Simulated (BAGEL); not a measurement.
**BH3 (SMILES [H]B([H])[H]): HF/6-31G(d) (density fitting with qzvpp-jkfit, spherical functions)**

What is the vertical electron affinity of BH3 at HF/6-31G* (density fitting with qzvpp-jkfit, spherical functions)? 

The results are computed with BAGEL 1.2.2.

1 further run of the same task is left out (set aside as unsound or not needed). Runs told in other sessions of the task aren't counted.

## (1) The structure to begin with

The species is BH3 (4 atoms), meant as a singlet with charge 0. As SMILES, `[H]B([H])[H]`. The shape is that of a GFN2-xTB optimisation.

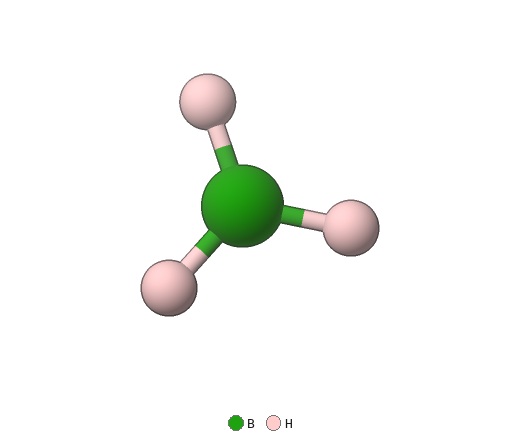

The structure, seen from a chosen angle (boron green, hydrogen pink).

## (2) A single-point energy at HF/6-31G(d) (density fitting with qzvpp-jkfit, spherical functions)

The input, calc.json:

```json
{ "bagel": [

{
  "title": "molecule",
  "basis": "6-31gs.json",
  "df_basis": "qzvpp-jkfit",
  "angstrom": true,
  "geometry": [
    { "atom": "B", "xyz": [    0.000060,    0.000030,   -0.001400 ] },
    { "atom": "H", "xyz": [    1.163870,   -0.030320,    0.015280 ] },
    { "atom": "H", "xyz": [   -0.555340,    1.023410,   -0.018650 ] },
    { "atom": "H", "xyz": [   -0.608600,   -0.993120,    0.004770 ] }
  ]
},
{
  "title": "hf"
},
{
  "title": "print",
  "file": "orbitals.molden",
  "orbitals": true
}

]}
```

The basis set 6-31G* is read from a file made from the Basis Set Exchange's data (not shown).

On the command line:

```sh
$ BAGEL_NUM_THREADS=1 BAGEL calc.json > calc.out
```

The program printed:

```text
* using 1 threads per process

  ===============================================================
  ===============================================================

  *** Geometry ***

  { "atom" : "B", "xyz" : [      0.000113,      0.000057,     -0.002646 ] },
  { "atom" : "H", "xyz" : [      2.199396,     -0.057296,      0.028875 ] },
  { "atom" : "H", "xyz" : [     -1.049441,      1.933965,     -0.035243 ] },
  { "atom" : "H", "xyz" : [     -1.150087,     -1.876725,      0.009014 ] },

  Number of auxiliary basis functions:      129

  Since a DF basis is specified, we compute 2- and 3-index integrals:
    o Being stored without compression. Storage requirement is 0.000 GB

  Number of basis functions:       20
  Number of electrons      :        8

    * METHOD: MOLECULE                             0.05

  *** RHF ***

  === Nuclear Repulsion ===
     7.6030819077

      * DIIS with orbital gradients will be used.

  === RHF iteration (6-31gs.json) ===
      0        -26.37272111          0.01973523           0.00
      1        -26.38749862          0.00454897           0.00
      2        -26.38849573          0.00025872           0.00
      3        -26.38850213          0.00004396           0.00
      4        -26.38850231          0.00000351           0.00
      5        -26.38850231          0.00000036           0.00
      6        -26.38850231          0.00000006           0.00
      7        -26.38850231          0.00000001           0.00
    * SCF iteration converged.

    * Permanent dipole moment:
           (   -0.000192,    -0.000117,     0.002090) a.u.

    * METHOD: HF                                   0.07

    * METHOD: PRINT                                0.00

  ===============================================================
```

Wall time 0.73 s (1 thread of AMD EPYC, shared host); peak memory 0.083 GiB.

## (3) The doublet anion at the same level

The input, input.json:

```json
{ "bagel": [

{
  "title": "molecule",
  "basis": "6-31gs.json",
  "df_basis": "qzvpp-jkfit",
  "angstrom": "true",
  "geometry": [
    { "atom": "B", "xyz": [       0.000060,       0.000030,      -0.001400 ] },
    { "atom": "H", "xyz": [       1.163870,      -0.030320,       0.015280 ] },
    { "atom": "H", "xyz": [      -0.555340,       1.023410,      -0.018650 ] },
    { "atom": "H", "xyz": [      -0.608600,      -0.993120,       0.004770 ] }
  ]
},

{ "title": "uhf", "charge": -1, "nopen": 1 },

{ "title": "print", "file": "orbitals.molden", "orbitals": "true" }

]}
```

The basis set 6-31G* is read from a file made from the Basis Set Exchange's data (not shown).

On the command line:

```sh
$ BAGEL_NUM_THREADS=1 BAGEL input.json > input.out
```

The program printed:

```text
* using 1 threads per process

  ===============================================================
  ===============================================================

  *** Geometry ***

  { "atom" : "B", "xyz" : [      0.000113,      0.000057,     -0.002646 ] },
  { "atom" : "H", "xyz" : [      2.199396,     -0.057296,      0.028875 ] },
  { "atom" : "H", "xyz" : [     -1.049441,      1.933965,     -0.035243 ] },
  { "atom" : "H", "xyz" : [     -1.150087,     -1.876725,      0.009014 ] },

  Number of auxiliary basis functions:      129

  Since a DF basis is specified, we compute 2- and 3-index integrals:
    o Being stored without compression. Storage requirement is 0.000 GB

  Number of basis functions:       20
  Number of electrons      :        8

    * METHOD: MOLECULE                             0.04

  *** Open-shell HF ***

  === Nuclear Repulsion ===
     7.6030819077

      * DIIS with orbital gradients will be used.

  === UHF iteration (6-31gs.json) ===
      0        -26.26919838          0.06055939           0.01
      1        -26.32146024          0.01283667           0.00
      2        -26.32430923          0.00285542           0.01
      3        -26.32456483          0.00071507           0.00
      4        -26.32463381          0.00003300           0.01
      5        -26.32465011          0.00002275           0.01
      6        -26.32465754          0.00000661           0.01
      7        -26.32465743          0.00000204           0.01
      8        -26.32465768          0.00000050           0.01
      9        -26.32465768          0.00000009           0.01
     10        -26.32465768          0.00000001           0.01
    * SCF iteration converged.

    * S^2 (UHF) is 0.7616

    * Permanent dipole moment:
           (   -0.000244,    -0.000236,    -0.001627) a.u.

    * METHOD: UHF                                  0.15

    * METHOD: PRINT                                0.01

  ===============================================================
```

Run time: 0.81 s. Hardware: 1 thread of AMD EPYC, shared host; peak memory 0.14 GiB.

## (4) Outcome

Level: HF/6-31G* (density fitting with qzvpp-jkfit, spherical functions).

| quantity | value |
| --- | --- |
| singlet BH3: total energy | -26.38850 Eh |
| singlet BH3: dipole moment | 0.01 D |
| singlet BH3: HOMO energy | -13.64 eV |
| singlet BH3: LUMO energy | 2.45 eV |
| singlet BH3: HOMO–LUMO gap | 16.09 eV |
| doublet anion: total energy | -26.32466 Eh |
| doublet anion: ⟨S²⟩ | 0.762 |
| vertical electron affinity (to the doublet anion) | -1.737 eV |

What this shows: The anion lies 1.74 eV (168 kJ/mol) above the neutral: the electron isn't bound at this level, and such a value depends on the basis. Without diffuse functions anions come out too high. Hartree–Fock misses the correlation that binds many anions.
